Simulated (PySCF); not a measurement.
Geometry relaxation of CO2 (charge +1)

System: CO2, charge +1, multiplicity 2.
Method: HF/6-31G*, UHF (PySCF 2.14.0).

The atoms were displaced at random from an optimised geometry. The geometry is that of the parent species in another charge or spin state. Figures and captions count atoms from 1; the log counts them from 0 in places.

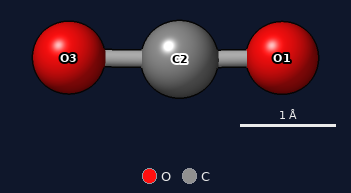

The input geometry (ball-and-stick view, seen on its broad side; atoms are numbered from 1 in the order of the input).

**The input (input.py)**
```python
import numpy
from pyscf import gto, scf, symm
from pyscf.hessian import thermo
from pyscf.geomopt.geometric_solver import kernel as optimise

mol = gto.M(
    atom='input.xyz',
    charge=1,
    spin=1,
    verbose=3,
    max_memory=1860,
    basis='6-31g*',
)

calc0 = scf.UHF(mol)
calc0.conv_tol = 1e-10
calc0 = calc0.newton()
converged, mol_eq = optimise(calc0, maxsteps=80)
print('converged:', converged)
print(mol_eq.tostring())

calc0.reset(mol_eq)
mol = mol_eq
calc0.kernel()
e_tot = calc0.e_tot
print('E = %.10f Eh' % e_tot)
hess = calc0.Hessian().kernel()
modes = thermo.harmonic_analysis(mol, hess)
print('frequencies (1/cm)', numpy.round(modes['freq_wavenumber'], 1))
symm.geom.TOLERANCE = 1e-3  # for the symmetry number
th = thermo.thermo(calc0, modes['freq_au'], 298.15, 101325)
thermo.dump_thermo(mol, th)
```

**File input.xyz**
```
3

O      0.363586    -1.052708     0.079194
C      0.007943    -0.030806     0.003213
O     -0.350752     1.078163    -0.100990
```

Hardware: 1 thread of Arm Neoverse V2, 24 GiB of memory available, shared host.

Launched with:
```bash
OMP_NUM_THREADS=1 python input.py
```

**What the program printed**
```
#|     Arguments passed to driver run_optimizer():      |#
customengine              <pyscf.geomopt.geometric_solver.PySCFEngine object>
maxiter                   80
----------------------------------------------------------
Custom engine selected.
Bonds will be generated from interatomic distances less than 1.20 times sum of covalent radii
9 internal coordinates being used (instead of 9 Cartesians)
Internal coordinate system (atoms numbered from 1):
Distance 1-2
Distance 2-3
LinearAngleX 1-2-3
LinearAngleY 1-2-3
Translation-X 1-3
Translation-Y 1-3
Translation-Z 1-3
Rotation-A 1-3
Rotation-B 1-3
Rotation-C 1-3
<class 'geometric.internal.Distance'> : 2
<class 'geometric.internal.LinearAngle'> : 2
<class 'geometric.internal.TranslationX'> : 1
<class 'geometric.internal.TranslationY'> : 1
<class 'geometric.internal.TranslationZ'> : 1
<class 'geometric.internal.RotationA'> : 1
<class 'geometric.internal.RotationB'> : 1
<class 'geometric.internal.RotationC'> : 1
> ===== Optimization Info: ====
> Job type: Energy minimization
> Maximum number of optimization cycles: 80
> Initial / maximum trust radius (Angstrom): 0.100 / 0.300
> Convergence Criteria:
> Will converge when all 5 criteria are reached:
>  |Delta-E| < 1.00e-06
>  RMS-Grad  < 3.00e-04
>  Max-Grad  < 4.50e-04
>  RMS-Disp  < 1.20e-03
>  Max-Disp  < 1.80e-03
> === End Optimization Info ===

Geometry optimization cycle 1
Cartesian coordinates (Angstrom)
 Atom        New coordinates             dX        dY        dZ
   O   0.363586  -1.052708   0.079194    0.000000  0.000000  0.000000
   C   0.007943  -0.030806   0.003213    0.000000  0.000000  0.000000
   O  -0.350752   1.078163  -0.100990    0.000000  0.000000  0.000000

WARN: Mole.unit (angstrom) is changed to Bohr

WARN: HOMO -0.48559112898874 >= LUMO -0.48559112898874

converged SCF energy = -187.167317827646  <S^2> = 0.87392059  2S+1 = 2.1203024
--------------- SecondOrderUHF_Scanner gradients ---------------
         x                y                z
0 O    -0.0437413614     0.1291743812    -0.0105733653
1 C     0.0217628854    -0.0646824937     0.0054062753
2 O     0.0219784760    -0.0644918875     0.0051670899
----------------------------------------------
cycle 1: E = -187.167317828  dE = -187.167  norm(grad) = 0.167531
Step    0 : Gradient = 9.672e-02/1.368e-01 (rms/max) Energy = -187.1673178276
Hessian Eigenvalues: 5.00000e-02 5.00000e-02 5.00000e-02 ... 2.50000e-01 1.21354e+00 1.93107e+00

Geometry optimization cycle 2
Cartesian coordinates (Angstrom)
 Atom        New coordinates             dX        dY        dZ
   O   0.372982  -1.086225   0.083497    0.009396 -0.033517  0.004303
   C   0.010416  -0.027526   0.000085    0.002473  0.003280 -0.003128
   O  -0.362621   1.108400  -0.102164   -0.011869  0.030237 -0.001174
converged SCF energy = -187.174899729674  <S^2> = 0.91624112  2S+1 = 2.1598529
--------------- SecondOrderUHF_Scanner gradients ---------------
         x                y                z
0 O    -0.0093297645     0.0288276192    -0.0027043708
1 C     0.0092407727    -0.0300971234     0.0032224190
2 O     0.0000889918     0.0012695041    -0.0005180482
----------------------------------------------
cycle 2: E = -187.17489973  dE = -0.0075819  norm(grad) = 0.0439191
Step    1 : Displace = 2.777e-02/3.507e-02 (rms/max) Trust = 1.000e-01 (=) Grad = 2.536e-02/3.165e-02 (rms/max) E (change) = -187.1748997297 (-7.582e-03) Quality = 1.117
Hessian Eigenvalues: 5.00000e-02 5.00000e-02 5.00000e-02 ... 2.49300e-01 1.28387e+00 1.54674e+00

Geometry optimization cycle 3
Cartesian coordinates (Angstrom)
 Atom        New coordinates             dX        dY        dZ
   O   0.374187  -1.093082   0.084949    0.001205 -0.006857  0.001453
   C   0.011274  -0.023665  -0.001960    0.000858  0.003861 -0.002044
   O  -0.364684   1.111396  -0.101572   -0.002063  0.002995  0.000592
converged SCF energy = -187.175337048452  <S^2> = 0.93175688  2S+1 = 2.1741728
--------------- SecondOrderUHF_Scanner gradients ---------------
         x                y                z
0 O    -0.0039351706     0.0124528210    -0.0012440911
1 C     0.0067928665    -0.0219078084     0.0022925555
2 O    -0.0028576959     0.0094549874    -0.0010484644
----------------------------------------------
cycle 3: E = -187.175337048  dE = -0.000437319  norm(grad) = 0.0283217
Step    2 : Displace = 5.291e-03/7.113e-03 (rms/max) Trust = 1.414e-01 (+) Grad = 1.635e-02/2.305e-02 (rms/max) E (change) = -187.1753370485 (-4.373e-04) Quality = 1.426
Hessian Eigenvalues: 5.00000e-02 5.00000e-02 5.00000e-02 ... 2.48599e-01 6.63683e-01 1.74926e+00

Geometry optimization cycle 4
Cartesian coordinates (Angstrom)
 Atom        New coordinates             dX        dY        dZ
   O   0.374643  -1.098487   0.086488    0.000456 -0.005405  0.001539
   C   0.011788  -0.017185  -0.004652    0.000515  0.006479 -0.002692
   O  -0.365655   1.110321  -0.100419   -0.000971 -0.001075  0.001153
converged SCF energy = -187.175650744576  <S^2> = 0.94801776  2S+1 = 2.18908
--------------- SecondOrderUHF_Scanner gradients ---------------
         x                y                z
0 O    -0.0006138738     0.0019104195    -0.0001827420
1 C     0.0045894394    -0.0138646242     0.0012190171
2 O    -0.0039755657     0.0119542047    -0.0010362750
----------------------------------------------
cycle 4: E = -187.175650745  dE = -0.000313696  norm(grad) = 0.0194581
Step    3 : Displace = 5.314e-03/7.035e-03 (rms/max) Trust = 2.000e-01 (+) Grad = 1.123e-02/1.466e-02 (rms/max) E (change) = -187.1756507446 (-3.137e-04) Quality = 1.480
Hessian Eigenvalues: 5.00000e-02 5.00000e-02 5.00000e-02 ... 2.48599e-01 3.25548e-01 2.10099e+00

Geometry optimization cycle 5
Cartesian coordinates (Angstrom)
 Atom        New coordinates             dX        dY        dZ
   O   0.374648  -1.102654   0.087952    0.000004 -0.004167  0.001464
   C   0.011437  -0.007784  -0.007682   -0.000351  0.009401 -0.003030
   O  -0.365308   1.105087  -0.098853    0.000347 -0.005234  0.001566
converged SCF energy = -187.175927409943  <S^2> = 0.95989955  2S+1 = 2.1999087
--------------- SecondOrderUHF_Scanner gradients ---------------
         x                y                z
0 O     0.0007361765    -0.0028599839     0.0004194919
1 C     0.0023145946    -0.0055338858     0.0001012270
2 O    -0.0030507711     0.0083938697    -0.0005207189
----------------------------------------------
cycle 5: E = -187.17592741  dE = -0.000276665  norm(grad) = 0.011177
Step    4 : Displace = 6.833e-03/9.642e-03 (rms/max) Trust = 2.828e-01 (+) Grad = 6.453e-03/8.946e-03 (rms/max) E (change) = -187.1759274099 (-2.767e-04) Quality = 1.399
Hessian Eigenvalues: 5.00000e-02 5.00000e-02 5.00000e-02 ... 2.48599e-01 2.69744e-01 1.95978e+00

Geometry optimization cycle 6
Cartesian coordinates (Angstrom)
 Atom        New coordinates             dX        dY        dZ
   O   0.374723  -1.103913   0.088336    0.000075 -0.001259  0.000384
   C   0.009976  -0.001186  -0.008840   -0.001461  0.006599 -0.001158
   O  -0.363922   1.099748  -0.098079    0.001386 -0.005340  0.000774
converged SCF energy = -187.176017915558  <S^2> = 0.96014789  2S+1 = 2.2001344
--------------- SecondOrderUHF_Scanner gradients ---------------
         x                y                z
0 O     0.0003137632    -0.0017840880     0.0003777893
1 C     0.0005767795    -0.0000230379    -0.0004522393
2 O    -0.0008905426     0.0018071259     0.0000744500
----------------------------------------------
cycle 6: E = -187.176017916  dE = -9.05056e-05  norm(grad) = 0.00283305
Step    5 : Displace = 5.157e-03/6.857e-03 (rms/max) Trust = 3.000e-01 (+) Grad = 1.636e-03/2.016e-03 (rms/max) E (change) = -187.1760179156 (-9.051e-05) Quality = 1.119
Hessian Eigenvalues: 5.00000e-02 5.00000e-02 5.00000e-02 ... 2.48599e-01 2.51939e-01 1.75916e+00

Geometry optimization cycle 7
Cartesian coordinates (Angstrom)
 Atom        New coordinates             dX        dY        dZ
   O   0.375055  -1.103382   0.087883    0.000333  0.000531 -0.000453
   C   0.008936  -0.001004  -0.008074   -0.001040  0.000182  0.000766
   O  -0.363215   1.099035  -0.098392    0.000707 -0.000713 -0.000314
converged SCF energy = -187.176022962716  <S^2> = 0.95930794  2S+1 = 2.1993708
--------------- SecondOrderUHF_Scanner gradients ---------------
         x                y                z
0 O     0.0000201386    -0.0006456402     0.0002112698
1 C     0.0002886936     0.0003082443    -0.0003389560
2 O    -0.0003088322     0.0003373960     0.0001276862
----------------------------------------------
cycle 7: E = -187.176022963  dE = -5.04716e-06  norm(grad) = 0.000990282
Step    6 : Displace = 1.065e-03/1.305e-03 (rms/max) Trust = 3.000e-01 (=) Grad = 5.717e-04/6.796e-04 (rms/max) E (change) = -187.1760229627 (-5.047e-06) Quality = 1.369
Hessian Eigenvalues: 5.00000e-02 5.00000e-02 5.00000e-02 ... 1.97956e-01 2.48599e-01 1.61798e+00

Geometry optimization cycle 8
Cartesian coordinates (Angstrom)
 Atom        New coordinates             dX        dY        dZ
   O   0.375541  -1.102760   0.087277    0.000485  0.000622 -0.000606
   C   0.007775  -0.001532  -0.006961   -0.001161 -0.000528  0.001113
   O  -0.362538   1.098941  -0.098899    0.000676 -0.000094 -0.000507
converged SCF energy = -187.176024860121  <S^2> = 0.95882989  2S+1 = 2.198936
--------------- SecondOrderUHF_Scanner gradients ---------------
         x                y                z
0 O    -0.0001556407     0.0002259158     0.0000446722
1 C     0.0001382516     0.0000641508    -0.0001329309
2 O     0.0000173891    -0.0002900665     0.0000882587
----------------------------------------------
cycle 8: E = -187.17602486  dE = -1.8974e-06  norm(grad) = 0.00045868
Step    7 : Displace = 1.235e-03/1.693e-03 (rms/max) Trust = 3.000e-01 (=) Grad = 2.648e-04/3.037e-04 (rms/max) E (change) = -187.1760248601 (-1.897e-06) Quality = 1.183
Hessian Eigenvalues: 5.00000e-02 5.00000e-02 5.00000e-02 ... 1.98136e-01 2.48599e-01 1.92131e+00

Geometry optimization cycle 9
Cartesian coordinates (Angstrom)
 Atom        New coordinates             dX        dY        dZ
   O   0.375792  -1.102656   0.087040    0.000251  0.000104 -0.000237
   C   0.007300  -0.001762  -0.006501   -0.000475 -0.000230  0.000460
   O  -0.362315   1.099067  -0.099122    0.000223  0.000126 -0.000222
converged SCF energy = -187.176025144969  <S^2> = 0.9588452  2S+1 = 2.1989499
--------------- SecondOrderUHF_Scanner gradients ---------------
         x                y                z
0 O    -0.0001185459     0.0002560631     0.0000044502
1 C     0.0000815206    -0.0000480473    -0.0000481449
2 O     0.0000370254    -0.0002080158     0.0000436947
----------------------------------------------
cycle 9: E = -187.176025145  dE = -2.84848e-07  norm(grad) = 0.000370761
```

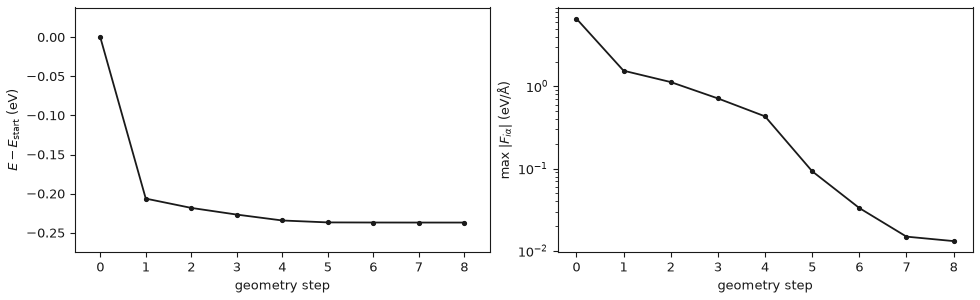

Progress of the relaxation, step by step (steps are counted from 0).

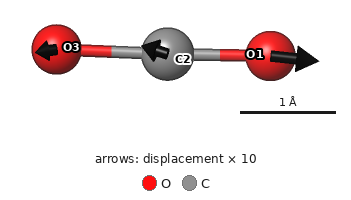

The starting structure with the displacements as black arrows, magnified 10 times (ball-and-stick view, seen at a tilt). The two geometries are laid on each other by the best rigid fit. The atom that moves furthest after the best rigid fit is O1 (0.052 Å). By element the largest moves are O 0.052 Å, C 0.030 Å. Among the contacts that change: O1–C2 1.085 → 1.165 Å, C2–O3 1.170 → 1.165 Å. Over 8 geometry steps the energy falls by 0.237 eV. The largest force component goes from 6.6 to 0.013 eV/Å. (Atoms are counted from 1 in the order of the input.)

```
Step    8 : Displace = 4.950e-04/6.998e-04 (rms/max) Trust = 3.000e-01 (=) Grad = 2.141e-04/2.822e-04 (rms/max) E (change) = -187.1760251450 (-2.848e-07) Quality = 1.370
Hessian Eigenvalues: 5.00000e-02 5.00000e-02 5.00000e-02 ... 1.98136e-01 2.48599e-01 1.92131e+00
Converged! =D

converged: True
O           0.37579191       -1.10265572        0.08703960
C           0.00730028       -0.00176192       -0.00650098
O          -0.36231520        1.09906664       -0.09912162

WARN: HOMO -0.477145446320929 >= LUMO -0.477145446320929

converged SCF energy = -187.176025144963  <S^2> = 0.95884466  2S+1 = 2.1989494
E = -187.1760251450 Eh
frequencies (1/cm) [ 427.5  615.6  986.7 1357.2]
temperature 298.1500 [K]
pressure 101325.00 [Pa]
Rotational constants [GHz] 112109600.61139 11.64103 11.64103
Symmetry number 1
Zero-point energy (ZPE) 0.00772 [Eh]   20258.604 [J/mol]
                           tot       elec      trans        rot        vib
Entropy [J/mol/K]       228.136      5.763    155.944     60.527      5.902
Cv [J/mol/K]             33.018      0.000     12.472      8.314     12.232
Cp [J/mol/K]             41.333      0.000     20.786      8.314     12.232
Internal energy [J/mol]                      3718.434   2478.956  21526.076
Internal energy [Eh]   -187.16547  -187.17603
Enthalpy [J/mol]                             6197.391   2478.956  21526.076
Enthalpy [Eh]          -187.16452
Gibbs free energy [J/mol]                  -40297.197 -15567.281  19766.420
Gibbs free energy [Eh] -187.19043
```

**Trajectory as extended XYZ (Å, eV, eV/Å), 9 frames, from step=0 to step=8**
```
3
Properties=species:S:1:pos:R:3:forces:R:3 step=0 energy=-5093.08218
O     0.3636   -1.0527    0.0792    2.2493  -6.6424   0.5437
C     0.0079   -0.0308    0.0032   -1.1191   3.3261  -0.2780
O    -0.3508    1.0782   -0.1010   -1.1302   3.3163  -0.2657
3
Properties=species:S:1:pos:R:3:forces:R:3 step=1 energy=-5093.28849
O     0.3730   -1.0862    0.0835    0.4798  -1.4824   0.1391
C     0.0104   -0.0275    0.0001   -0.4752   1.5477  -0.1657
O    -0.3626    1.1084   -0.1022   -0.0046  -0.0653   0.0266
3
Properties=species:S:1:pos:R:3:forces:R:3 step=2 energy=-5093.30039
O     0.3742   -1.0931    0.0849    0.2024  -0.6403   0.0640
C     0.0113   -0.0237   -0.0020   -0.3493   1.1265  -0.1179
O    -0.3647    1.1114   -0.1016    0.1469  -0.4862   0.0539
3
Properties=species:S:1:pos:R:3:forces:R:3 step=3 energy=-5093.30893
O     0.3746   -1.0985    0.0865    0.0316  -0.0982   0.0094
C     0.0118   -0.0172   -0.0047   -0.2360   0.7129  -0.0627
O    -0.3657    1.1103   -0.1004    0.2044  -0.6147   0.0533
3
Properties=species:S:1:pos:R:3:forces:R:3 step=4 energy=-5093.31646
O     0.3746   -1.1027    0.0880   -0.0379   0.1471  -0.0216
C     0.0114   -0.0078   -0.0077   -0.1190   0.2846  -0.0052
O    -0.3653    1.1051   -0.0989    0.1569  -0.4316   0.0268
3
Properties=species:S:1:pos:R:3:forces:R:3 step=5 energy=-5093.31892
O     0.3747   -1.1039    0.0883   -0.0161   0.0917  -0.0194
C     0.0100   -0.0012   -0.0088   -0.0297   0.0012   0.0233
O    -0.3639    1.0997   -0.0981    0.0458  -0.0929  -0.0038
3
Properties=species:S:1:pos:R:3:forces:R:3 step=6 energy=-5093.31906
O     0.3751   -1.1034    0.0879   -0.0010   0.0332  -0.0109
C     0.0089   -0.0010   -0.0081   -0.0148  -0.0159   0.0174
O    -0.3632    1.0990   -0.0984    0.0159  -0.0174  -0.0066
3
Properties=species:S:1:pos:R:3:forces:R:3 step=7 energy=-5093.31911
O     0.3755   -1.1028    0.0873    0.0080  -0.0116  -0.0023
C     0.0078   -0.0015   -0.0070   -0.0071  -0.0033   0.0068
O    -0.3625    1.0989   -0.0989   -0.0009   0.0149  -0.0045
3
Properties=species:S:1:pos:R:3:forces:R:3 step=8 energy=-5093.31912
O     0.3758   -1.1027    0.0870    0.0061  -0.0132  -0.0002
C     0.0073   -0.0018   -0.0065   -0.0042   0.0025   0.0025
O    -0.3623    1.0991   -0.0991   -0.0019   0.0107  -0.0022
```

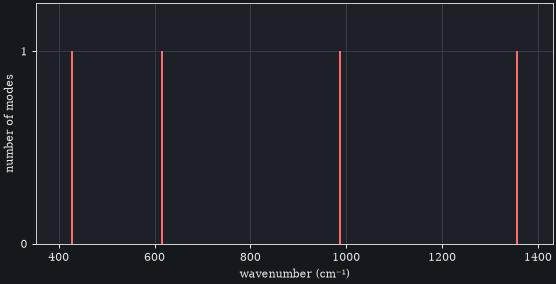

Harmonic vibrational wavenumbers from the force constants; neighbouring modes closer than 4 cm⁻¹ are counted in one stick. 4 modes from 428 to 1357 cm⁻¹, none imaginary.

**Key numbers**

```csv
quantity,value
outcome,converged
total energy,−187.176025 hartree
basis functions,42
⟨S²⟩,0.959
zero-point energy,0.007716 hartree
"wavenumbers, lowest and highest",428 and 1357 cm⁻¹
wall time,7.8 s
peak memory,0.14 GiB
```

**Notes**

The record of the run, not the program, notes: spin contamination; symmetry number missed. ⟨S²⟩ is 0.96 against 0.75 for a pure state: the solution is spin-contaminated.
